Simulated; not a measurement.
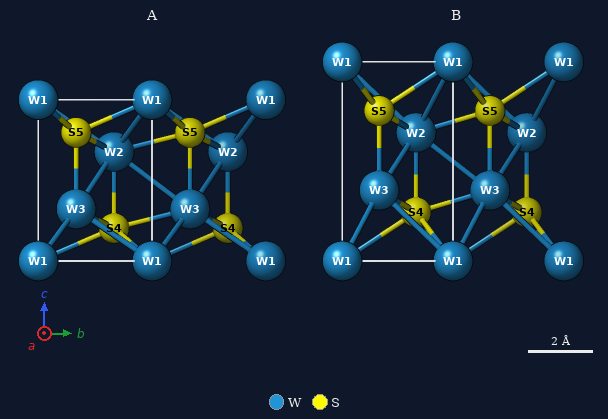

Two geometries of solid W3S2 (built on the A-type sesquioxide_164 type) (coarse preliminary run), drawn at one scale. One is the start of a relaxation, the other its converged end. A ball-and-stick model of the cell of the calculation, repeated 1 × 2 × 1 with one cell outlined, seen along the a axis.

The calculation used DFT PBE, scalar-relativistic, plane waves, PAW. Set-up: plane-wave cutoff 420 eV; k-point mesh 6 × 6 × 4; occupations gaussian; smearing width 0.1 eV; collinear spin; cell and atoms relaxed; force threshold 0.04 eV/Å; at most 70 steps.

Which of the two is the end point?

Structure A is the relaxed one. Case: A-type sesquioxide type (P-3m1, No. 164). The largest moves relative to the cell, 0.21 Å, are those of S4 and S5. S4 goes along −c. Largest moves by element: S 0.21 Å, W 0.17 Å. Cell: a = b 4.029 → 4.139 Å (+2.7 %), c 6.269 → 5.079 Å (−19.0 %). Volume −14.5 %. Near-neighbour distances that change, for instance: W2–S4 3.761 → 2.670 Å, W1–W2 3.219 → 2.896 Å, W1–S4 2.787 → 2.603 Å, W2–S4 (another image) 2.507 → 2.409 Å. New near contacts form: W2–S4 (3.76 → 2.67 Å), W3–S5 (3.76 → 2.67 Å). The space group stays P-3m1 (No. 164). After 12 accepted moves (14 points after the start) the energy has fallen by 184 meV per atom. Largest force component: 0.63 eV/Å at the start, 0.017 eV/Å at the end. The pressure goes from −17.11 to −0.04 GPa. The line search rejected the trial step at point 11 of the run, counted from 0. At 1 point the geometry stayed and the basis and grid were re-selected for the new cell (energy shift of 0.2 meV per atom at most each time). The program noted that the starting moments weren't kept.

Cost: the PBE cell relaxation behind this (5 atoms in its input) needed 2 min on one thread of Intel Xeon Platinum 8488C (Sapphire Rapids), with a peak memory of 0.47 GiB. Launch command: `dft run input.yaml --threads 1 --pin off --max-ram 2560MiB --backend cpu --events-out ev --progress --plain --runs-dir out`. The host was shared with other jobs. The program was a development build.
